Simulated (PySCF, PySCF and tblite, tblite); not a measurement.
# C4H10S: conformers and averaged spectra

Aim: find the conformers of C4H10S (`CCCCS`), weigh them, and average their properties.

Programs: PySCF 2.14.0 with density-fitted response routines of our own, and tblite 0.8.0. All values are computed, except where a source is named. Atoms count from 0 throughout.

### 1 The molecule as given

15 atoms, charge 0, multiplicity 1; geometry from: MMFF94s geometry.

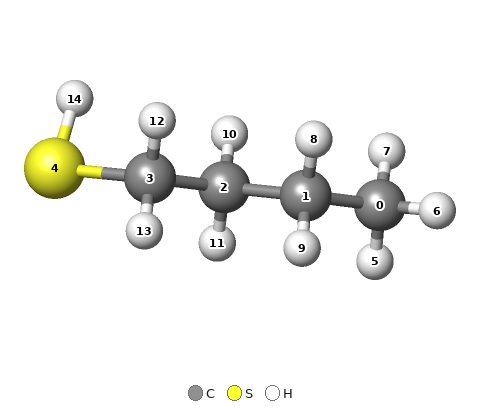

The starting geometry (carbon grey, sulfur yellow, hydrogen white), atoms numbered.

### 2 GFN2-xTB relaxation, conformer 1

The job: settings as JSON, then the geometry in Å.

```
{"job": {"xc": "GFN2-xTB", "basis": "xTB", "kind": "relax"}, "charge": 0, "multiplicity": 1}
C     -2.084200    -0.510400    -0.244300
C     -0.932600     0.450400    -0.040600
C      0.425900    -0.268000    -0.197100
C      1.575400     0.711700     0.007200
S      3.167000    -0.145600    -0.185400
H     -2.077100    -0.934400    -1.254200
H     -3.042200     0.024100    -0.121300
H     -2.057200    -1.325400     0.482600
H     -0.991100     0.875400     0.975200
H     -1.009000     1.271700    -0.742000
H      0.475600    -1.094800     0.514700
H      0.466700    -0.700900    -1.205500
H      1.535200     1.132200     1.033200
H      1.532500     1.527300    -0.706100
H      3.010700    -1.005400     0.818100
```

Started as:

```sh
$ OMP_NUM_THREADS=1 python ens_run.py task.json out
```

One launch serves the whole session.

The program printed:

```text
step      E/eV     max force
  0    -460.03291    0.980
  1    -460.06223    0.309
  2    -460.06733    0.250
  3    -460.07213    0.120
  4    -460.07328    0.095
  5    -460.07460    0.073
  6    -460.07518    0.057
  7    -460.07559    0.058
  8    -460.07583    0.040
  9    -460.07603    0.036
 10    -460.07603    0.036
 11    -460.07610    0.034
 12    -460.07624    0.030
 13    -460.07629    0.028
 14    -460.07640    0.022
 15    -460.07647    0.021
 16    -460.07653    0.018
 17    -460.07657    0.014
 18    -460.07660    0.013
 19    -460.07663    0.013
 20    -460.07664    0.009
 21    -460.07665    0.006
 22    -460.07666    0.006
 23    -460.07667    0.006
 24    -460.07667    0.008
 25    -460.07668    0.007
 26    -460.07669    0.009
 27    -460.07670    0.010
 28    -460.07673    0.014
 29    -460.07676    0.017
 30    -460.07680    0.017
 31    -460.07685    0.017
 32    -460.07691    0.017
 33    -460.07695    0.015
 34    -460.07698    0.011
 35    -460.07700    0.009
 36    -460.07701    0.009
 37    -460.07702    0.010
 38    -460.07703    0.007
 39    -460.07704    0.007
 40    -460.07704    0.005
 41    -460.07704    0.004
```

Wall time 0.38 s (1 thread of Intel Xeon Platinum 8259CL at 2.50GHz, shared host).

Relaxing gained 0.044 eV and moved the atoms by 0.03 Å on average (rms).

GFN2-xTB relaxation, conformer 2:

The job: settings as JSON, then the geometry in Å.

```
{"job": {"xc": "GFN2-xTB", "basis": "xTB", "kind": "relax"}, "charge": 0, "multiplicity": 1}
C     -2.053500     0.294900    -0.256100
C     -0.674600    -0.286900    -0.433900
C      0.253000     0.091400     0.745600
C      1.628100    -0.540800     0.667600
S      2.638700     0.080700    -0.688300
H     -2.537600    -0.064100     0.662200
H     -2.698900     0.013900    -1.101100
H     -2.016700     1.395700    -0.211300
H     -0.248700     0.058300    -1.372600
H     -0.752400    -1.384100    -0.484200
H      0.332400     1.185000     0.800500
H     -0.234700    -0.229600     1.679900
H      1.537100    -1.633600     0.585200
H      2.173100    -0.345500     1.603800
H      2.650300     1.372700    -0.299000
```

The program printed:

```text
step      E/eV     max force
  0    -460.01840    0.980
  1    -460.05336    0.389
  2    -460.06016    0.252
  3    -460.06461    0.185
  4    -460.06756    0.180
  5    -460.07012    0.132
  6    -460.07128    0.070
  7    -460.07176    0.061
  8    -460.07209    0.061
  9    -460.07250    0.055
 10    -460.07292    0.048
 11    -460.07326    0.043
 12    -460.07350    0.049
 13    -460.07373    0.040
 14    -460.07373    0.040
 15    -460.07386    0.034
 16    -460.07411    0.034
 17    -460.07421    0.031
 18    -460.07442    0.034
 19    -460.07453    0.032
 20    -460.07463    0.031
 21    -460.07475    0.031
 22    -460.07495    0.033
 23    -460.07518    0.036
 24    -460.07538    0.040
 25    -460.07554    0.038
 26    -460.07572    0.033
 27    -460.07590    0.032
 28    -460.07604    0.026
 29    -460.07610    0.015
 30    -460.07614    0.017
 31    -460.07618    0.017
 32    -460.07623    0.018
 33    -460.07627    0.018
 34    -460.07631    0.019
 35    -460.07635    0.018
 36    -460.07640    0.017
 37    -460.07646    0.022
 38    -460.07652    0.019
 39    -460.07657    0.016
 40    -460.07663    0.017
 41    -460.07669    0.023
 42    -460.07677    0.027
 43    -460.07687    0.025
 44    -460.07697    0.023
 45    -460.07705    0.024
 46    -460.07712    0.019
 47    -460.07716    0.016
 48    -460.07720    0.016
 49    -460.07725    0.015
 50    -460.07729    0.016
 51    -460.07733    0.015
 52    -460.07736    0.014
 53    -460.07740    0.013
 54    -460.07742    0.012
 55    -460.07744    0.010
 56    -460.07745    0.012
 57    -460.07746    0.009
 58    -460.07748    0.008
 59    -460.07748    0.009
 60    -460.07749    0.009
 61    -460.07750    0.009
 62    -460.07751    0.007
 63    -460.07751    0.006
 64    -460.07752    0.006
 65    -460.07753    0.010
 66    -460.07754    0.013
 67    -460.07756    0.012
 68    -460.07757    0.009
 69    -460.07758    0.007
 70    -460.07758    0.005
 71    -460.07759    0.005
 72    -460.07759    0.006
 73    -460.07760    0.006
 74    -460.07760    0.004
 75    -460.07760    0.004
```

Wall time 0.65 s (1 thread of Intel Xeon Platinum 8259CL at 2.50GHz, shared host).

Relaxing gained 0.059 eV and moved the atoms by 0.07 Å on average (rms).

**GFN2-xTB relaxation, conformer 3**

The job: settings as JSON, then the geometry in Å.

```
{"job": {"xc": "GFN2-xTB", "basis": "xTB", "kind": "relax"}, "charge": 0, "multiplicity": 1}
C     -1.730500    -0.029400     1.129900
C     -0.399100     0.457000     0.595100
C      0.008300    -0.293000    -0.671900
C      1.280300     0.239800    -1.333100
S      2.772800    -0.127300    -0.344800
H     -1.715800    -1.096700     1.360300
H     -2.531500     0.148500     0.392400
H     -1.995700     0.517800     2.050400
H      0.363300     0.297500     1.386700
H     -0.453500     1.528400     0.413300
H      0.083800    -1.366300    -0.475700
H     -0.817000    -0.181200    -1.403400
H      1.213500     1.314200    -1.479200
H      1.410800    -0.244600    -2.305100
H      2.506100     0.720100     0.663200
```

The program printed:

```text
step      E/eV     max force
  0    -460.01658    0.885
  1    -460.04310    0.271
  2    -460.04832    0.198
  3    -460.05366    0.128
  4    -460.05533    0.104
  5    -460.05668    0.061
  6    -460.05716    0.050
  7    -460.05745    0.038
  8    -460.05745    0.038
  9    -460.05754    0.030
 10    -460.05767    0.019
 11    -460.05770    0.018
 12    -460.05776    0.014
 13    -460.05778    0.011
 14    -460.05781    0.014
 15    -460.05783    0.012
 16    -460.05784    0.007
 17    -460.05785    0.006
 18    -460.05785    0.005
 19    -460.05786    0.005
 20    -460.05786    0.006
 21    -460.05787    0.006
 22    -460.05787    0.005
 23    -460.05787    0.004
 24    -460.05788    0.005
 25    -460.05788    0.006
 26    -460.05788    0.007
 27    -460.05789    0.006
 28    -460.05789    0.007
 29    -460.05790    0.007
 30    -460.05790    0.004
 31    -460.05790    0.003
```

Run time: 0.2 s. Hardware: 1 thread of Intel Xeon Platinum 8259CL at 2.50GHz, shared host.

Relaxing gained 0.041 eV and moved the atoms by 0.02 Å on average (rms).

### 3 GFN2-xTB relaxation, conformer 4

The job: settings as JSON, then the geometry in Å.

```
{"job": {"xc": "GFN2-xTB", "basis": "xTB", "kind": "relax"}, "charge": 0, "multiplicity": 1}
C     -1.857400    -0.249200    -0.406300
C     -0.944600     0.516000     0.523400
C      0.504000     0.629200     0.013900
C      1.207700    -0.706000    -0.093900
S      2.935200    -0.487600    -0.592300
H     -1.581600    -1.298200    -0.495500
H     -1.861900     0.202000    -1.409100
H     -2.885900    -0.211700    -0.020700
H     -0.934200     0.022700     1.517200
H     -1.346500     1.519900     0.683300
H      0.478200     1.123700    -0.971500
H      1.040000     1.290800     0.695200
H      0.719900    -1.362200    -0.809900
H      1.204500    -1.226200     0.879300
H      3.318100     0.244600     0.465100
```

The program printed:

```text
step      E/eV     max force
  0    -460.01520    0.851
  1    -460.04257    0.277
  2    -460.04742    0.239
  3    -460.05198    0.160
  4    -460.05358    0.132
  5    -460.05551    0.088
  6    -460.05603    0.040
  7    -460.05626    0.046
  8    -460.05643    0.043
  9    -460.05663    0.035
 10    -460.05663    0.035
 11    -460.05670    0.028
 12    -460.05681    0.026
 13    -460.05686    0.024
 14    -460.05698    0.026
 15    -460.05708    0.027
 16    -460.05717    0.031
 17    -460.05722    0.025
 18    -460.05726    0.013
 19    -460.05729    0.012
 20    -460.05731    0.012
 21    -460.05733    0.013
 22    -460.05735    0.011
 23    -460.05736    0.013
 24    -460.05737    0.014
 25    -460.05739    0.015
 26    -460.05741    0.014
 27    -460.05743    0.013
 28    -460.05746    0.015
 29    -460.05748    0.011
 30    -460.05749    0.006
 31    -460.05750    0.006
 32    -460.05751    0.007
 33    -460.05751    0.007
 34    -460.05752    0.008
 35    -460.05753    0.008
 36    -460.05754    0.009
 37    -460.05755    0.010
 38    -460.05756    0.010
 39    -460.05757    0.011
 40    -460.05759    0.011
 41    -460.05761    0.013
 42    -460.05764    0.014
 43    -460.05766    0.012
 44    -460.05770    0.014
 45    -460.05773    0.015
 46    -460.05777    0.014
 47    -460.05780    0.011
 48    -460.05783    0.013
 49    -460.05785    0.011
 50    -460.05786    0.009
 51    -460.05787    0.009
 52    -460.05788    0.010
 53    -460.05789    0.009
 54    -460.05789    0.006
 55    -460.05790    0.005
 56    -460.05790    0.006
 57    -460.05791    0.009
 58    -460.05791    0.009
 59    -460.05792    0.008
 60    -460.05793    0.007
 61    -460.05794    0.007
 62    -460.05795    0.009
 63    -460.05796    0.009
 64    -460.05797    0.007
 65    -460.05797    0.006
 66    -460.05798    0.006
 67    -460.05798    0.007
 68    -460.05799    0.005
 69    -460.05799    0.005
 70    -460.05800    0.005
 71    -460.05800    0.005
 72    -460.05801    0.008
 73    -460.05802    0.009
 74    -460.05802    0.006
 75    -460.05803    0.005
 76    -460.05803    0.004
```

Run time: 0.5 s. Hardware: 1 thread of Intel Xeon Platinum 8259CL at 2.50GHz, shared host.

Relaxing gained 0.043 eV and moved the atoms by 0.05 Å on average (rms).

GFN2-xTB relaxation, conformer 5:

The job: settings as JSON, then the geometry in Å.

```
{"job": {"xc": "GFN2-xTB", "basis": "xTB", "kind": "relax"}, "charge": 0, "multiplicity": 1}
C     -1.687300     0.174500     0.956000
C     -1.042400    -0.515500    -0.233300
C      0.367400     0.015300    -0.547700
C      1.373500    -0.242300     0.547800
S      3.029400     0.299000     0.058200
H     -1.738900     1.259600     0.799800
H     -1.160100    -0.018200     1.886300
H     -2.715900    -0.178500     1.085200
H     -1.670900    -0.392000    -1.104300
H     -0.989400    -1.598600    -0.023600
H      0.688400    -0.461300    -1.482800
H      0.287100     1.092600    -0.749700
H      1.417100    -1.317900     0.794000
H      1.113200     0.282500     1.471100
H      2.724200     1.608800    -0.082500
```

The program printed:

```text
step      E/eV     max force
  0    -460.01668    0.835
  1    -460.04211    0.277
  2    -460.04742    0.215
  3    -460.05179    0.184
  4    -460.05355    0.163
  5    -460.05536    0.087
  6    -460.05596    0.052
  7    -460.05625    0.042
  8    -460.05642    0.041
  9    -460.05655    0.027
 10    -460.05655    0.027
 11    -460.05661    0.025
 12    -460.05670    0.026
 13    -460.05675    0.024
 14    -460.05688    0.028
 15    -460.05699    0.022
 16    -460.05708    0.024
 17    -460.05714    0.021
 18    -460.05720    0.016
 19    -460.05724    0.013
 20    -460.05728    0.012
 21    -460.05731    0.012
 22    -460.05735    0.014
 23    -460.05738    0.014
 24    -460.05741    0.017
 25    -460.05744    0.018
 26    -460.05749    0.020
 27    -460.05754    0.022
 28    -460.05759    0.017
 29    -460.05762    0.014
 30    -460.05764    0.011
 31    -460.05766    0.014
 32    -460.05768    0.012
 33    -460.05769    0.010
 34    -460.05771    0.010
 35    -460.05772    0.015
 36    -460.05775    0.024
 37    -460.05779    0.025
 38    -460.05782    0.016
 39    -460.05783    0.010
 40    -460.05784    0.009
 41    -460.05786    0.013
 42    -460.05788    0.018
 43    -460.05790    0.016
 44    -460.05792    0.010
 45    -460.05793    0.008
 46    -460.05794    0.009
 47    -460.05795    0.010
 48    -460.05796    0.006
 49    -460.05797    0.007
 50    -460.05797    0.006
 51    -460.05798    0.005
 52    -460.05798    0.005
 53    -460.05798    0.007
 54    -460.05799    0.008
 55    -460.05800    0.007
 56    -460.05800    0.007
 57    -460.05801    0.007
 58    -460.05802    0.005
 59    -460.05802    0.005
 60    -460.05802    0.004
 61    -460.05803    0.004
 62    -460.05803    0.005
 63    -460.05803    0.004
```

Wall time 0.41 s (1 thread of Intel Xeon Platinum 8259CL at 2.50GHz, shared host).

Gain 0.041 eV; displacement 0.04 Å root mean square.

GFN2-xTB relaxation, conformer 6:

The job: settings as JSON, then the geometry in Å.

```
{"job": {"xc": "GFN2-xTB", "basis": "xTB", "kind": "relax"}, "charge": 0, "multiplicity": 1}
C     -1.793800    -0.307900     0.147200
C     -0.637900    -0.363000    -0.832000
C      0.470200     0.661600    -0.527000
C      1.126300     0.578400     0.834300
S      2.019900    -0.991800     1.104300
H     -2.228600     0.703600     0.189400
H     -1.501800    -0.597200     1.154000
H     -2.588400    -0.983800    -0.170200
H     -1.008400    -0.188700    -1.833700
H     -0.221800    -1.382100    -0.824100
H      1.224300     0.593000    -1.314800
H      0.020600     1.664600    -0.625200
H      0.387000     0.689700     1.654600
H      1.854600     1.385700     0.945000
H      2.873500    -0.837600     0.076300
```

The program printed:

```text
step      E/eV     max force
  0    -460.00393    0.836
  1    -460.02708    0.298
  2    -460.03121    0.221
  3    -460.03799    0.148
  4    -460.03986    0.108
  5    -460.04150    0.084
  6    -460.04252    0.090
  7    -460.04371    0.106
  8    -460.04471    0.083
  9    -460.04564    0.086
 10    -460.04650    0.089
 11    -460.04747    0.088
 12    -460.04841    0.081
 13    -460.04912    0.053
 14    -460.04956    0.046
 15    -460.04988    0.044
 16    -460.05019    0.046
 17    -460.05046    0.032
 18    -460.05046    0.032
 19    -460.05056    0.028
 20    -460.05070    0.023
 21    -460.05075    0.021
 22    -460.05093    0.027
 23    -460.05104    0.030
 24    -460.05114    0.027
 25    -460.05124    0.026
 26    -460.05136    0.024
 27    -460.05145    0.020
 28    -460.05151    0.021
 29    -460.05158    0.020
 30    -460.05166    0.023
 31    -460.05174    0.026
 32    -460.05182    0.020
 33    -460.05189    0.019
 34    -460.05197    0.026
 35    -460.05209    0.029
 36    -460.05222    0.027
 37    -460.05233    0.023
 38    -460.05243    0.027
 39    -460.05253    0.027
 40    -460.05264    0.028
 41    -460.05274    0.021
 42    -460.05281    0.021
 43    -460.05288    0.024
 44    -460.05296    0.019
 45    -460.05304    0.017
 46    -460.05309    0.017
 47    -460.05313    0.016
 48    -460.05318    0.017
 49    -460.05324    0.023
 50    -460.05331    0.022
 51    -460.05339    0.023
 52    -460.05346    0.025
 53    -460.05353    0.022
 54    -460.05359    0.019
 55    -460.05363    0.014
 56    -460.05366    0.016
 57    -460.05369    0.014
 58    -460.05372    0.012
 59    -460.05374    0.012
 60    -460.05375    0.009
 61    -460.05377    0.010
 62    -460.05379    0.012
 63    -460.05381    0.015
 64    -460.05383    0.015
 65    -460.05387    0.013
 66    -460.05391    0.014
 67    -460.05395    0.014
 68    -460.05398    0.012
 69    -460.05400    0.011
 70    -460.05402    0.014
 71    -460.05406    0.013
 72    -460.05408    0.012
 73    -460.05411    0.011
 74    -460.05413    0.013
 75    -460.05415    0.015
 76    -460.05417    0.013
 77    -460.05418    0.011
 78    -460.05420    0.010
 79    -460.05422    0.014
 80    -460.05425    0.019
 81    -460.05428    0.014
 82    -460.05431    0.013
 83    -460.05432    0.013
 84    -460.05434    0.012
 85    -460.05436    0.012
 86    -460.05438    0.010
 87    -460.05439    0.008
 88    -460.05440    0.008
 89    -460.05441    0.010
 90    -460.05443    0.014
 91    -460.05446    0.018
 92    -460.05450    0.017
 93    -460.05454    0.016
 94    -460.05458    0.016
 95    -460.05461    0.014
 96    -460.05464    0.012
 97    -460.05467    0.011
 98    -460.05468    0.010
 99    -460.05469    0.008
100    -460.05470    0.007
101    -460.05471    0.007
102    -460.05471    0.006
103    -460.05472    0.005
104    -460.05472    0.005
105    -460.05473    0.005
106    -460.05473    0.004
107    -460.05473    0.004
108    -460.05474    0.005
109    -460.05474    0.006
110    -460.05475    0.006
111    -460.05476    0.010
112    -460.05478    0.012
113    -460.05479    0.008
114    -460.05480    0.007
115    -460.05481    0.007
116    -460.05482    0.006
117    -460.05482    0.005
118    -460.05482    0.003
```

It took 1.1 s on 1 thread of Intel Xeon Platinum 8259CL at 2.50GHz, shared host.

The energy fell by 0.051 eV, and the atoms moved 0.13 Å (root mean square).

### 4 GFN2-xTB relaxation, conformer 7

The job: settings as JSON, then the geometry in Å.

```
{"job": {"xc": "GFN2-xTB", "basis": "xTB", "kind": "relax"}, "charge": 0, "multiplicity": 1}
C     -2.190800    -0.093800    -0.128400
C     -0.744400    -0.053700    -0.564200
C      0.184800     0.302600     0.621300
C      1.645300     0.455400     0.218400
S      2.407500    -1.136800    -0.227500
H     -2.841900    -0.353100    -0.980500
H     -2.519600     0.888500     0.245700
H     -2.354700    -0.829400     0.664100
H     -0.613700     0.670700    -1.360100
H     -0.476700    -1.040000    -0.958000
H     -0.158400     1.265300     1.030800
H      0.063000    -0.434100     1.425100
H      2.205000     0.853800     1.083700
H      1.760800     1.146900    -0.610400
H      3.629400    -0.638400    -0.481900
```

The program printed:

```text
step      E/eV     max force
  0    -459.96702    0.872
  1    -459.99498    0.276
  2    -459.99904    0.192
  3    -460.00197    0.137
  4    -460.00355    0.140
  5    -460.00520    0.092
  6    -460.00623    0.071
  7    -460.00699    0.074
  8    -460.00761    0.073
  9    -460.00830    0.073
 10    -460.00897    0.063
 11    -460.00957    0.056
 12    -460.01006    0.057
 13    -460.01049    0.048
 14    -460.01088    0.048
 15    -460.01119    0.038
 16    -460.01119    0.038
 17    -460.01132    0.033
 18    -460.01161    0.033
 19    -460.01171    0.030
 20    -460.01190    0.031
 21    -460.01201    0.030
 22    -460.01214    0.026
 23    -460.01224    0.023
 24    -460.01233    0.026
 25    -460.01243    0.026
 26    -460.01254    0.030
 27    -460.01265    0.032
 28    -460.01277    0.029
 29    -460.01290    0.035
 30    -460.01306    0.041
 31    -460.01324    0.036
 32    -460.01341    0.033
 33    -460.01353    0.026
 34    -460.01360    0.018
 35    -460.01363    0.013
 36    -460.01366    0.011
 37    -460.01368    0.013
 38    -460.01371    0.015
 39    -460.01375    0.019
 40    -460.01380    0.018
 41    -460.01385    0.019
 42    -460.01389    0.018
 43    -460.01394    0.023
 44    -460.01399    0.022
 45    -460.01404    0.018
 46    -460.01409    0.020
 47    -460.01414    0.017
 48    -460.01419    0.016
 49    -460.01423    0.014
 50    -460.01426    0.012
 51    -460.01428    0.010
 52    -460.01430    0.013
 53    -460.01431    0.011
 54    -460.01433    0.008
 55    -460.01434    0.008
 56    -460.01434    0.008
 57    -460.01435    0.007
 58    -460.01436    0.005
 59    -460.01436    0.004
```

Wall time 0.52 s (1 thread of Intel Xeon Platinum 8259CL at 2.50GHz, shared host).

Relaxing gained 0.047 eV and moved the atoms by 0.06 Å on average (rms).

(Part 1 of 4 ends here.)
